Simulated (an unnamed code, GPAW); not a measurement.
# Screening of a field by 2H-MoTe2 bilayer, 2H (AA'), part 2 of 3

Aim: the dipole that a field along the normal induces in 2H-MoTe2 bilayer, 2H (AA').

GPAW 26.7.0 and the unnamed code; unnamed-code plane waves; layer without images along its normal, relaxation of atoms and in-plane cell, with D3(BJ) dispersion (the session's first sound run).

So far. Step 2 (Relaxing the atoms): The relaxation lowered the energy of the cell by 0.228 eV.

### 3. The slab's potential

With the geometry fixed, the planar mean of the potential gives the vacuum level on each side.

This step: GPAW, PAW setups; slab in vacuum (GPAW 26.7.0).

The cell differs from the one that the last finished run ended in (c 45.496 → 26.482 Å).

run.py

```python
import json
import numpy as np
from ase import Atoms
from gpaw import GPAW, PW

slab = Atoms(
    ['Te', 'Mo', 'Te', 'Te', 'Mo', 'Te'],
    positions=[
        [-0.00000, 2.02111, 8.00000],
        [-0.00000, -0.00000, 9.81600],
        [-0.00000, 2.02111, 11.63415],
        [-0.00000, -0.00000, 14.84770],
        [-0.00000, 2.02111, 16.66585],
        [-0.00000, -0.00000, 18.48185]],
    cell=[[3.50067, -0.0, -0.0], [-1.75033, 3.03167, -0.0], [-0.0, -0.0, 26.4818]],
    pbc=[True, True, False])

slab.calc = GPAW(mode=PW(400), xc='PBE', kpts={'size': (9, 9, 1), 'gamma': True},
                 occupations={'name': 'fermi-dirac', 'width': 0.05}, nbands='140%',
                 convergence={'density': 1e-05}, maxiter=200,
                 poissonsolver={'dipolelayer': 'xy'},
                 symmetry={'tolerance': 1e-3}, txt='slab.txt')
result = {}
energy = slab.get_potential_energy()
fermi = slab.calc.get_fermi_level()
v = slab.calc.get_electrostatic_potential().mean((0, 1)) - fermi
n = slab.calc.get_pseudo_density().mean((0, 1))
L = slab.cell[2, 2]
z = np.arange(len(v)) * L / len(v)
low, high = slab.positions[:, 2].min(), slab.positions[:, 2].max()
below, above = np.interp([low - 5.8, high + 5.8], z, v)
slopes = [np.interp(x, z, np.gradient(v, z)) for x in (low - 5.8, high + 5.8)]
eps = np.array([[slab.calc.get_eigenvalues(k, s) for k in range(len(slab.calc.get_ibz_k_points()))]
                for s in range(slab.calc.get_number_of_spins())]) - fermi
top, bottom = eps[eps < 0].max(), eps[eps > 0].min()
dipole = slab.get_dipole_moment()[2]
print(f'energy {energy:.4f} eV, Fermi level {fermi:.4f} eV, dipole {dipole:.5f} e A')
print(f'potential 5.8 A off the faces, from the Fermi level: lower {below:.4f} eV, upper {above:.4f} eV')
print(f'slope of the potential there: lower {slopes[0]:.5f}, upper {slopes[1]:.5f} eV/A')
print(f'nearest levels on the mesh: {top:.4f} and {bottom:.4f} eV')
print('magnetic moment', round(slab.get_magnetic_moment(), 3))
result.update(energy=energy, fermi=fermi, dipole=dipole, below=below, above=above, slopes=slopes, edges=[top, bottom],
              z=z.tolist(), v=v.tolist(), n=n.tolist(), positions=slab.positions.tolist(),
              forces=slab.get_forces(apply_constraint=False).tolist(), moments=slab.get_magnetic_moments().tolist())
json.dump(result, open('result.json', 'w'))
```

Command:

```
$ OMP_NUM_THREADS=1 OPENBLAS_NUM_THREADS=1 python run.py
```

Log:

```text
energy -36.8817 eV, Fermi level 2.5717 eV, dipole -0.00148 e A
potential 5.8 A off the faces, from the Fermi level: lower 4.2715 eV, upper 4.2717 eV
slope of the potential there: lower 0.00010, upper -0.00010 eV/A
nearest levels on the mesh: -0.4094 and 0.4881 eV
magnetic moment 0.0
```

This step gave:

| Property | Result |
| --- | --- |
| dipole along the normal | -0.001482 e·Å |
| levels nearest the Fermi level on the mesh | -0.4094, 0.4881 eV from the Fermi level |
| upper work function | 4.272 eV |
| lower work function | 4.271 eV |
| upper ionisation energy | 4.681 eV |

The electrostatic potential energy of an electron (without an applied field's), less the Fermi level, planar mean oscillates, so the rows of the table below give means over windows of 2 Å about each position, cut where the curve ends. Its maxima inside the range that stand out by 2 % of the span (Å: eV): 8.9: -4.75, 10.7: -4.71, 13.2: 2.86, 15.8: -4.71, 17.6: -4.75. Its minima: 8.1: -21.6, 9.9: -18.1, 11.7: -21.7, 14.8: -21.7, 16.6: -18.1, 18.4: -21.6.

Table of electrostatic potential energy of an electron (without an applied field's), less the Fermi level, planar mean by z; means over each step:

| z (Å) | electrostatic potential energy of an electron (without an applied field's), less the Fermi level, planar mean (eV) |
| --- | --- |
| 0 | 4.27 |
| 2 | 4.27 |
| 4 | 4.27 |
| 6 | 3.53 |
| 8 | -11.2 |
| 10 | -10.4 |
| 12 | -9.94 |
| 14 | -5.94 |
| 16 | -11.8 |
| 18 | -12.3 |
| 20 | 1.57 |
| 22 | 4.26 |
| 24 | 4.27 |
| 26 | 4.27 |

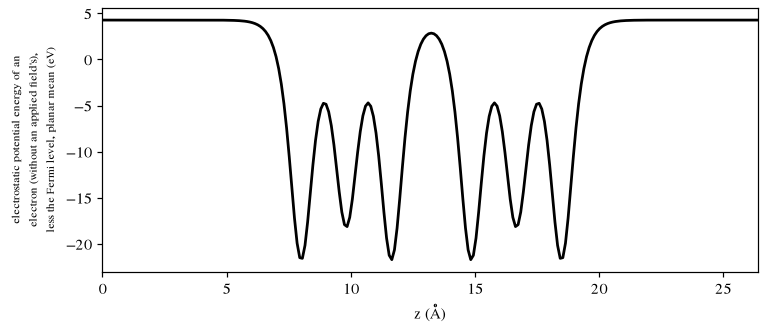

Electrostatic potential energy of an electron (without an applied field's), less the Fermi level, planar mean, plotted against z.

The pseudo valence density, planar mean oscillates, so the rows of the table below give means over windows of 2.33 Å about each position, cut where the curve ends. Its maxima inside the range that stand out by 2 % of the span (Å: e/Å³): 7.4: 0.298, 9.7: 1.31, 12.1: 0.298, 14.4: 0.298, 16.7: 1.31, 19.1: 0.298. Its minima: 8.1: 0.116, 11.7: 0.107, 13.3: 0.0702, 14.8: 0.107, 18.4: 0.116.

Pseudo valence density, planar mean against z; means over each step:

| z (Å) | pseudo valence density, planar mean (e/Å³) |
| --- | --- |
| 3.50 | 4.3e-5 |
| 5.83 | 0.0258 |
| 8.16 | 0.290 |
| 10.48 | 0.615 |
| 12.82 | 0.158 |
| 15.14 | 0.321 |
| 17.48 | 0.581 |
| 19.80 | 0.113 |
| 22.13 | 4.5e-4 |
| 24.46 | 0 |

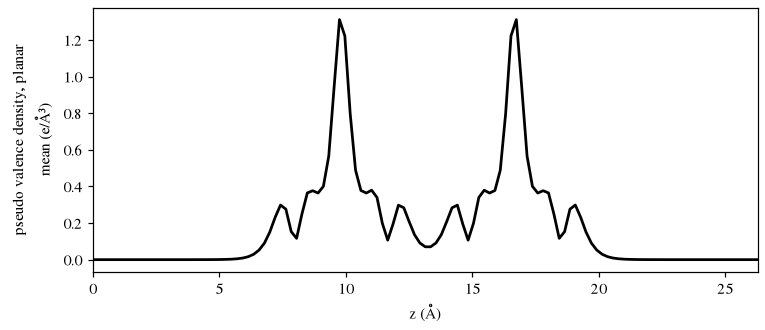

Pseudo valence density, planar mean, plotted against z.

Force by atom:

| atom | x (eV/Å) | y (eV/Å) | z (eV/Å) | size |
| --- | --- | --- | --- | --- |
| Te1 | 0.0000 | 0.0000 | -0.0900 | 0.0900 |
| Mo2 | 0.0000 | 0.0000 | -0.0603 | 0.0603 |
| Te3 | 0.0000 | 0.0000 | -0.0707 | 0.0707 |
| Te4 | 0.0000 | 0.0000 | 0.0712 | 0.0712 |
| Mo5 | 0.0000 | 0.0000 | 0.0602 | 0.0602 |
| Te6 | 0.0000 | 0.0000 | 0.0899 | 0.0899 |

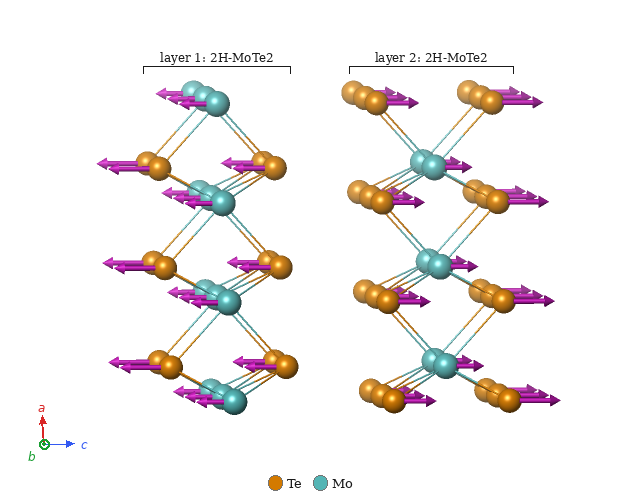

Force as arrows, the longest 0.0900 eV/Å. Bonds to atoms that aren't drawn are left out. 3×2×1 cells are drawn. Some periodic images of atoms are drawn too.

The layer is gapped, so the Fermi level lies somewhere inside the gap, set by smearing and numerics, and these work functions are no property of the material; the band edges below the vacuum level are. The potential is flat to 1.0e-4 eV/Å where it is read, so the vacuum is wide enough. The geometry is the other program's minimum (found with a dispersion term); here the largest force on a free atom is 0.090 eV/Å.

### 4. Field on

A uniform field along the normal polarises the slab; the atoms stay fixed, so this is the electronic response alone.

Changes to run.py since step 3:

```diff
@@ -4,2 +4,3 @@
 from gpaw import GPAW, PW
+from gpaw.external import ConstantElectricField
 
@@ -21,2 +22,3 @@
                  poissonsolver={'dipolelayer': 'xy'},
+                 external=ConstantElectricField(-0.2, [0, 0, 1]),
                  symmetry={'tolerance': 1e-3}, txt='slab.txt')
```

Log:

```text
energy -36.8965 eV, Fermi level 2.5684 eV, dipole -0.14830 e A
potential 5.8 A off the faces, from the Fermi level: lower 3.0125 eV, upper 5.5412 eV
slope of the potential there: lower 0.00014, upper -0.00005 eV/A
nearest levels on the mesh: -0.4061 and 0.4844 eV
magnetic moment 0.0
```

Numbers from this step:

* dipole along the normal: -0.1483 e·Å
* levels nearest the Fermi level on the mesh: -0.4061, 0.4844 eV from the Fermi level
* potential below the slab, the applied field's own ramp left out: 3.012 eV from the Fermi level
* potential above the slab, the applied field's own ramp left out: 5.541 eV from the Fermi level

The electrostatic potential energy of an electron (without an applied field's), less the Fermi level, planar mean oscillates, so the rows of the table below give means over windows of 2 Å about each position, cut where the curve ends. Its maxima inside the range that stand out by 2 % of the span (Å: eV): 8.9: -5.56, 10.7: -5.16, 13.2: 2.86, 15.8: -4.24, 17.6: -3.94, 23.8: 5.54. Its minima: 8.1: -22.5, 9.9: -18.7, 11.7: -22.0, 14.8: -21.4, 16.6: -17.5, 18.4: -20.6.

Electrostatic potential energy of an electron (without an applied field's), less the Fermi level, planar mean against z; means over each step:

| z (Å) | electrostatic potential energy of an electron (without an applied field's), less the Fermi level, planar mean (eV) |
| --- | --- |
| 0 | 3.25 |
| 2 | 3.01 |
| 4 | 3.01 |
| 6 | 2.30 |
| 8 | -12.2 |
| 10 | -11.0 |
| 12 | -10.1 |
| 14 | -5.81 |
| 16 | -11.3 |
| 18 | -11.4 |
| 20 | 2.77 |
| 22 | 5.53 |
| 24 | 5.54 |
| 26 | 5.45 |

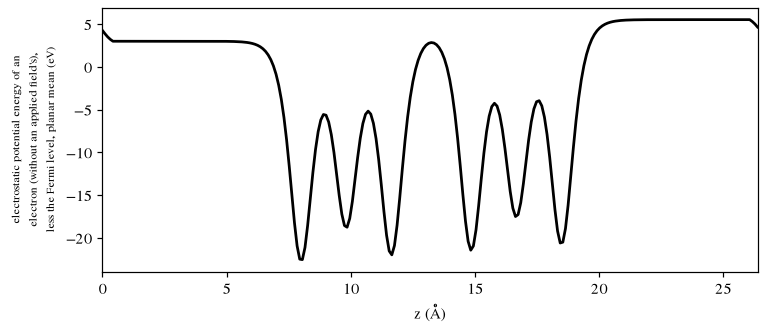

Electrostatic potential energy of an electron (without an applied field's), less the Fermi level, planar mean against z.

Force by atom:

| atom | x (eV/Å) | y (eV/Å) | z (eV/Å) | size |
| --- | --- | --- | --- | --- |
| Te1 | 0.000 | 0.000 | -0.106 | 0.106 |
| Mo2 | 0.000 | 0.000 | -0.030 | 0.030 |
| Te3 | 0.000 | 0.000 | -0.085 | 0.085 |
| Te4 | 0.000 | 0.000 | 0.055 | 0.055 |
| Mo5 | 0.000 | 0.000 | 0.090 | 0.090 |
| Te6 | 0.000 | 0.000 | 0.076 | 0.076 |

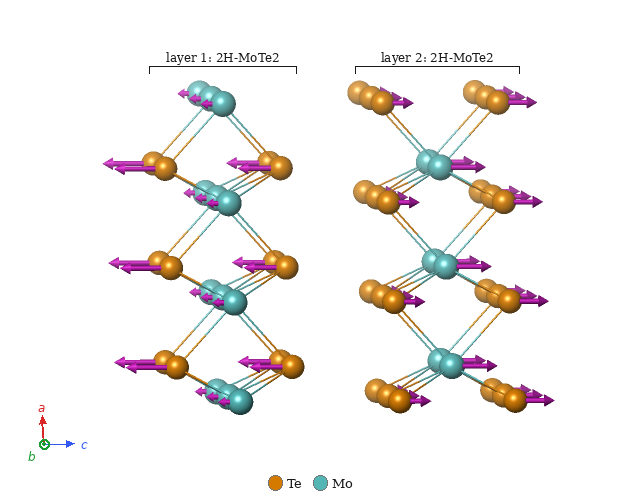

Force as arrows, the longest 0.106 eV/Å. Bonds to atoms that aren't drawn are left out. 3×2×1 cells are drawn. Some periodic images of atoms are drawn too.

The dipole is now -0.148 e Å, against -0.0015 in the run without a field.

### 5. In a field

Changes to run.py since step 4:

```diff
@@ -22,3 +22,3 @@
                  poissonsolver={'dipolelayer': 'xy'},
-                 external=ConstantElectricField(-0.2, [0, 0, 1]),
+                 external=ConstantElectricField(-0.1, [0, 0, 1]),
                  symmetry={'tolerance': 1e-3}, txt='slab.txt')
```

Log:

```text
energy -36.8854 eV, Fermi level 2.5709 eV, dipole -0.07413 e A
potential 5.8 A off the faces, from the Fermi level: lower 3.6407 eV, upper 4.9048 eV
slope of the potential there: lower 0.00013, upper -0.00010 eV/A
nearest levels on the mesh: -0.4085 and 0.4871 eV
magnetic moment 0.0
```

Numbers from this step:

* dipole along the normal: -0.07413 e·Å
* levels nearest the Fermi level on the mesh: -0.4085, 0.4871 eV from the Fermi level
* potential below the slab, the applied field's own ramp left out: 3.641 eV from the Fermi level
* potential above the slab, the applied field's own ramp left out: 4.905 eV from the Fermi level

The electrostatic potential energy of an electron (without an applied field's), less the Fermi level, planar mean oscillates, so the rows of the table below give means over windows of 2 Å about each position, cut where the curve ends. Its maxima inside the range that stand out by 2 % of the span (Å: eV): 8.9: -5.15, 10.7: -4.93, 13.2: 2.86, 15.8: -4.48, 17.6: -4.35. Its minima: 8.1: -22.1, 9.9: -18.4, 11.7: -21.8, 14.8: -21.6, 16.6: -17.8, 18.4: -21.1.

Table of electrostatic potential energy of an electron (without an applied field's), less the Fermi level, planar mean by z; means over each step:

| z (Å) | electrostatic potential energy of an electron (without an applied field's), less the Fermi level, planar mean (eV) |
| --- | --- |
| 0 | 3.76 |
| 2 | 3.64 |
| 4 | 3.64 |
| 6 | 2.91 |
| 8 | -11.7 |
| 10 | -10.7 |
| 12 | -10.0 |
| 14 | -5.88 |
| 16 | -11.5 |
| 18 | -11.8 |
| 20 | 2.17 |
| 22 | 4.89 |
| 24 | 4.90 |
| 26 | 4.86 |

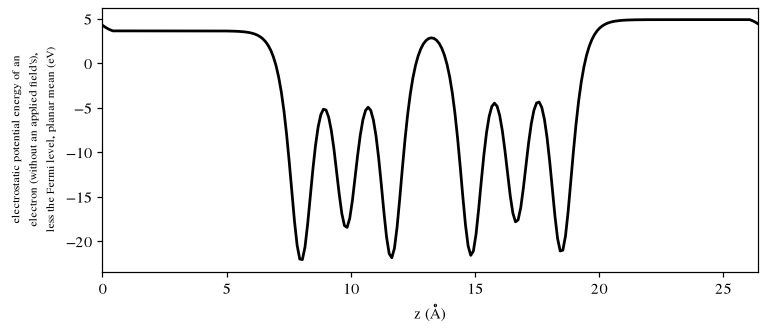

Electrostatic potential energy of an electron (without an applied field's), less the Fermi level, planar mean, plotted against z.

Force by atom:

| atom | x (eV/Å) | y (eV/Å) | z (eV/Å) | size |
| --- | --- | --- | --- | --- |
| Te1 | 0.0000 | 0.0000 | -0.0982 | 0.0982 |
| Mo2 | -0.0001 | 0.0000 | -0.0453 | 0.0453 |
| Te3 | 0.0000 | 0.0000 | -0.0784 | 0.0784 |
| Te4 | 0.0000 | 0.0000 | 0.0633 | 0.0633 |
| Mo5 | 0.0001 | 0.0000 | 0.0753 | 0.0753 |
| Te6 | 0.0000 | 0.0000 | 0.0833 | 0.0833 |

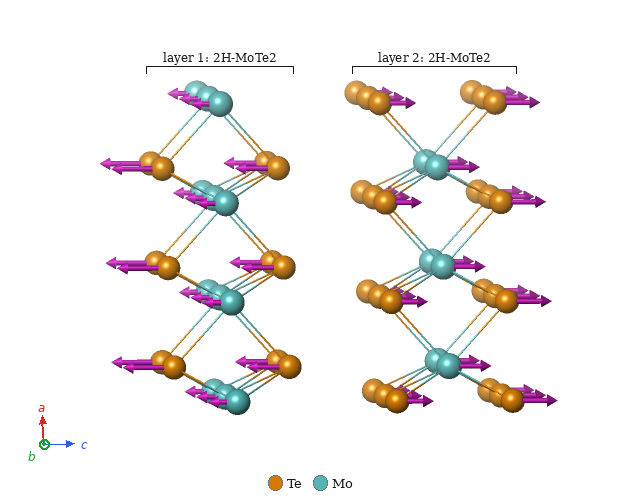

Force as arrows, the longest 0.0982 eV/Å. Bonds to atoms that aren't drawn are left out. 3×2×1 cells are drawn. Some periodic images of atoms are drawn too.

The dipole is now -0.0741 e Å, against -0.0015 in the run without a field.

### 6. In a field

Changes to run.py since step 5:

```diff
@@ -22,3 +22,3 @@
                  poissonsolver={'dipolelayer': 'xy'},
-                 external=ConstantElectricField(-0.1, [0, 0, 1]),
+                 external=ConstantElectricField(-0.05, [0, 0, 1]),
                  symmetry={'tolerance': 1e-3}, txt='slab.txt')
```

Log:

```text
energy -36.8826 eV, Fermi level 2.5715 eV, dipole -0.03707 e A
potential 5.8 A off the faces, from the Fermi level: lower 3.9559 eV, upper 4.5879 eV
slope of the potential there: lower 0.00011, upper -0.00009 eV/A
nearest levels on the mesh: -0.4092 and 0.4878 eV
magnetic moment 0.0
```

The electrostatic potential energy of an electron (without an applied field's), less the Fermi level, planar mean oscillates, so the rows of the table below give means over windows of 2 Å about each position, cut where the curve ends. Its maxima inside the range that stand out by 2 % of the span (Å: eV): 8.9: -4.95, 10.7: -4.82, 13.2: 2.86, 15.8: -4.59, 17.6: -4.55. Its minima: 8.1: -21.8, 9.9: -18.3, 11.7: -21.8, 14.8: -21.6, 16.6: -18.0, 18.4: -21.3.

The electrostatic potential energy of an electron (without an applied field's), less the Fermi level, planar mean by z; means over each step:

| z (Å) | electrostatic potential energy of an electron (without an applied field's), less the Fermi level, planar mean (eV) |
| --- | --- |
| 0 | 4.01 |
| 2 | 3.96 |
| 4 | 3.95 |
| 6 | 3.22 |
| 8 | -11.5 |
| 10 | -10.5 |
| 12 | -9.99 |
| 14 | -5.91 |
| 16 | -11.6 |
| 18 | -12.0 |
| 20 | 1.87 |
| 22 | 4.58 |
| 24 | 4.59 |
| 26 | 4.57 |

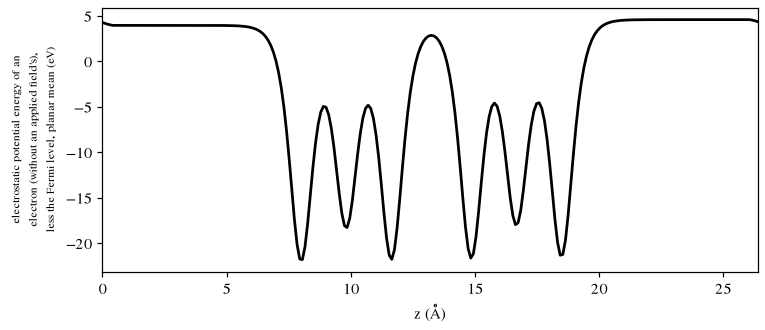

Electrostatic potential energy of an electron (without an applied field's), less the Fermi level, planar mean, plotted against z.

### 7. In a field

Changes to run.py since step 6:

```diff
@@ -22,3 +22,3 @@
                  poissonsolver={'dipolelayer': 'xy'},
-                 external=ConstantElectricField(-0.05, [0, 0, 1]),
+                 external=ConstantElectricField(0.05, [0, 0, 1]),
                  symmetry={'tolerance': 1e-3}, txt='slab.txt')
```

Log:

```text
energy -36.8826 eV, Fermi level 2.5715 eV, dipole 0.03707 e A
potential 5.8 A off the faces, from the Fermi level: lower 4.5880 eV, upper 3.9559 eV
slope of the potential there: lower 0.00009, upper -0.00011 eV/A
nearest levels on the mesh: -0.4092 and 0.4878 eV
magnetic moment 0.0
```

### 8. In a field

Changes to run.py since step 7:

```diff
@@ -22,3 +22,3 @@
                  poissonsolver={'dipolelayer': 'xy'},
-                 external=ConstantElectricField(0.05, [0, 0, 1]),
+                 external=ConstantElectricField(0.1, [0, 0, 1]),
                  symmetry={'tolerance': 1e-3}, txt='slab.txt')
```

Log:

```text
energy -36.8854 eV, Fermi level 2.5709 eV, dipole 0.07414 e A
potential 5.8 A off the faces, from the Fermi level: lower 4.9049 eV, upper 3.6407 eV
slope of the potential there: lower 0.00009, upper -0.00013 eV/A
nearest levels on the mesh: -0.4085 and 0.4871 eV
magnetic moment 0.0
```

The electrostatic potential energy of an electron (without an applied field's), less the Fermi level, planar mean oscillates, so the rows of the table below give means over windows of 2.5 Å about each position, cut where the curve ends. Its maxima inside the range that stand out by 2 % of the span (Å: eV): 3.1: 4.90, 8.9: -4.35, 10.7: -4.48, 13.2: 2.86, 15.8: -4.93, 17.6: -5.15. Its minima: 8.1: -21.1, 9.9: -17.8, 11.7: -21.6, 14.8: -21.8, 16.6: -18.4, 18.4: -22.1.

Electrostatic potential energy of an electron (without an applied field's), less the Fermi level, planar mean against z; means over each step:

| z (Å) | electrostatic potential energy of an electron (without an applied field's), less the Fermi level, planar mean (eV) |
| --- | --- |
| 0.0 | 4.81 |
| 2.5 | 4.90 |
| 5.0 | 4.83 |
| 7.5 | -7.18 |
| 10.0 | -9.60 |
| 12.5 | -6.10 |
| 15.0 | -10.3 |
| 17.5 | -13.6 |
| 20.0 | -0.223 |
| 22.5 | 3.64 |
| 25.0 | 3.65 |

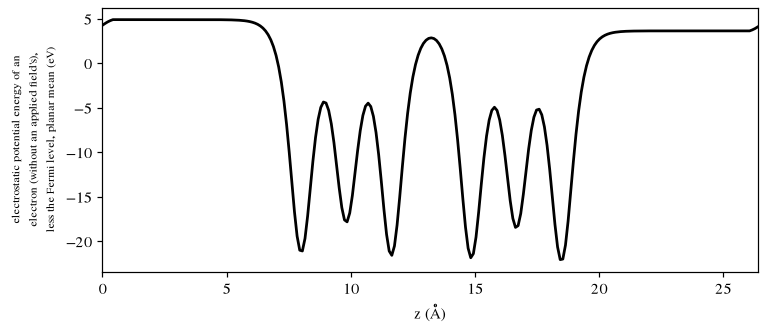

Electrostatic potential energy of an electron (without an applied field's), less the Fermi level, planar mean against z.

The dipole is now 0.0741 e Å, against -0.0015 in the run without a field.

### 9. In a field

Changes to run.py since step 8:

```diff
@@ -22,3 +22,3 @@
                  poissonsolver={'dipolelayer': 'xy'},
-                 external=ConstantElectricField(0.1, [0, 0, 1]),
+                 external=ConstantElectricField(0.2, [0, 0, 1]),
                  symmetry={'tolerance': 1e-3}, txt='slab.txt')
```

Log:

```text
energy -36.8965 eV, Fermi level 2.5684 eV, dipole 0.14830 e A
potential 5.8 A off the faces, from the Fermi level: lower 5.5412 eV, upper 3.0125 eV
slope of the potential there: lower 0.00005, upper -0.00014 eV/A
nearest levels on the mesh: -0.4061 and 0.4843 eV
magnetic moment 0.0
```

The dipole is now 0.148 e Å, against -0.0015 in the run without a field.

[end of part 2 of 3]

[Logs are printed without paths, hosts, clocks, repeated set-up lines and the standing remarks that a program may print on its own settings, such as how far it seeks lower states.]

[Hosts, paths, dates, database ids (printed as entryN), source tags and the programs' standing remarks are cut or masked in the printed files.]
